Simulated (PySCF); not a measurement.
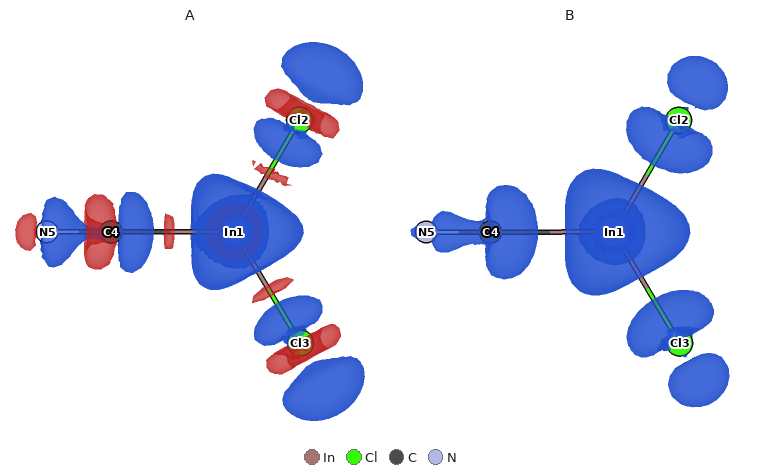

Figure 1: InCl2(CN) (CCl$_{2}$InN). The Fukui function f⁺ from two separate SCF calculations and the density of the LUMO, at ±0.02 e/Å³ (blue positive, red negative).

PySCF calculation, ωB97X/def2-SVPD, gas phase; geometry: GFN2-xTB. Core potentials replace the inner electrons of In; spin–orbit coupling isn't included. No frequency check shows the geometry to be a minimum. GFN2-xTB bond lengths at metals and heavier atoms can be off by up to 0.1 Å and shapes distorted, which carries into these values.

Cartesian coordinates (Å):

```
In1      0.0316    0.0017    0.0000
Cl2     -1.0939   -1.9947    0.0000
Cl3     -1.1648    1.9567    0.0000
C4       2.2201    0.0359    0.0000
N5       3.3612    0.0498    0.0000
```

Q: Which panel is which, and how good is the frozen-orbital picture?

A: A is f⁺ (it has negative regions), B the LUMO density. The LUMO lies on In1 (50 %), Cl2 and Cl3 (18 % each) and C4 (11 %); f⁺ (Hirshfeld-condensed) is largest on In1 (0.41); the vertical electron affinity is 1.17 eV (the stability of the anion's solution wasn't checked). Relaxation shifts 14 % of the electron between atoms. The orbital energy is −1.04 eV.

Run time: 7 min on 1 thread of Arm Neoverse V1 (shared host), peak memory 0.7 GiB.
